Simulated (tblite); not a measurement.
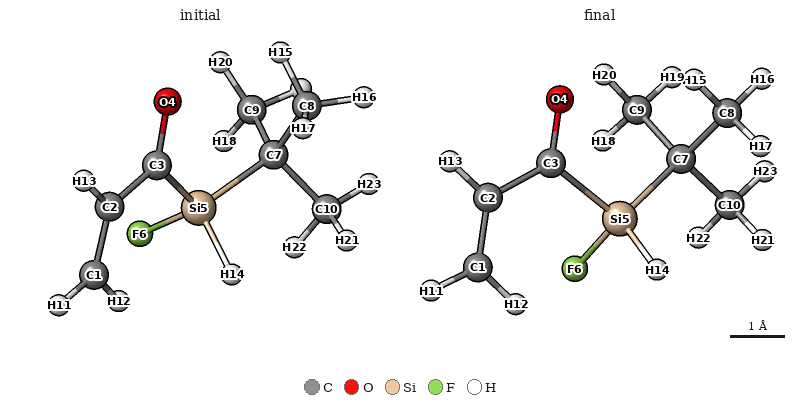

The structure of C7H13FOSi before (left) and after (right) a relaxation, at one scale.

A ball-and-stick model, seen from a free direction.

All numbers below come from tblite, GFN2-xTB geometry optimisation, gas phase. 

### Describe what moved and what it gained.

H17 moves most after the best rigid fit: 1.21 Å. By element the largest moves are H 1.21 Å, F 1.06 Å, Si 0.58 Å, C 0.57 Å, O 0.32 Å. Some distances before and after: C3–Si5 1.829 → 1.931 Å, Si5–F6 1.678 → 1.627 Å, Si5–C7 1.864 → 1.910 Å, C3–O4 1.258 → 1.218 Å. Among the angles between lasting bonds that change: C7–Si5–H14 105.6° → 114.3°, C3–Si5–H14 105.3° → 112.1°, C3–Si5–F6 113.2° → 106.6°. Among other motions, groups turn about Si5–C7 by about 30°, C7–C8 by about 30°, C3–Si5 by about 20°. After 167 geometry steps the energy has fallen by 0.753 eV. The run took 1.5 s on 1 thread of Arm Neoverse V2, on a shared host.
